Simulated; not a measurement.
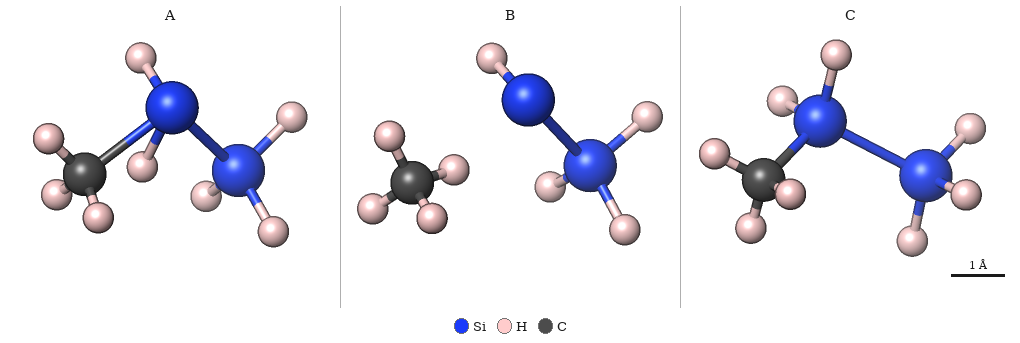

Three geometries of CH8Si2: a saddle point and the two relaxed ends that it joins, in shuffled order. A ball-and-stick model, seen at a tilt. Sticks join atoms that are closer than about 1.2 times the sum of their covalent radii (a little more with hydrogen).

Stationary points at PBE0-D4/def2-TZVP, single-point energies with CCSD(T)/CBS, r2SCAN0-D4, PBE-QIDH, PBE0-D4, wB97M-V, BHLYP-D4 (def2-TZVPP where no basis is named). The energies are electronic, without zero-point or thermal terms, and both ends are the relaxed geometries reached downhill from the saddle, with any fragments still in contact. CCSD(T)/CBS stands for a frozen-core estimate: MP2 correlation extrapolated from def2-TZVPP and def2-QZVPP, CCSD(T) minus MP2 from the smaller set.

Q: Which frame is the transition state, what reaction does it lead through, and what barrier is to be expected?

A: Frame A is the saddle point. Counted by bonded pieces, B holds CH₄ + Si₂H₄ and C holds CH₈Si₂. From B over the saddle to C, bonds form: H–Si (2.07 → 1.61 → 1.49 Å), C–Si (2.72 → 2.09 → 1.88 Å). A bond breaks: C–H (1.11 → 1.52 → 2.77 Å). The saddle has one imaginary mode, 1098i cm⁻¹. The end B keeps a soft imaginary mode of 39i cm⁻¹, so it isn't quite a minimum. With CCSD(T)/CBS the barrier is 0.87 eV from B and 3.06 eV from C, and C lies 2.19 eV below B. By Pauling bond orders of the changing bonds the saddle lies closer to C, the lower end, against what Hammond's postulate suggests.

```
      level  barrier from B (eV)  barrier from C (eV)  C less B (eV)
CCSD(T)/CBS                 0.87                 3.06          −2.19
 r2SCAN0-D4                 0.70                 3.01          −2.31
   PBE-QIDH                 0.75                 3.07          −2.32
    PBE0-D4                 0.69                 2.87          −2.18
    wB97M-V                 0.87                 2.97          −2.10
   BHLYP-D4                 1.07                 3.32          −2.24
```

Against CCSD(T)/CBS, wB97M-V comes closest on the barrier from B (+0.00 eV) and BHLYP-D4 misses most (+0.21 eV).

Timing: 18 of the runs behind this (inputs of 11 atoms) took 1.4 to 61 s of wall time each (median 2.6 s), on 4 threads of Arm Neoverse V2. Among them: BHLYP-D4/def2-TZVPP (3 runs), 1.4 s each; PBE0-D4/def2-TZVPP (3 runs), 1.5 to 1.7 s each; r2SCAN0-D4/def2-TZVPP (3 runs), 2.3 to 2.6 s each; wB97M-V/def2-TZVPP (3 runs), 4.2 to 5.5 s each; PBE0-D4/def2-TZVP vibrational analysis (3 runs), 60 to 61 s each. Launch command: `dft run in.yaml --threads 4 --pin off --events-out ev --progress --plain --max-ram 9574MiB`. Each time covers all that its run computed. The hosts were shared, and the program was a development build.
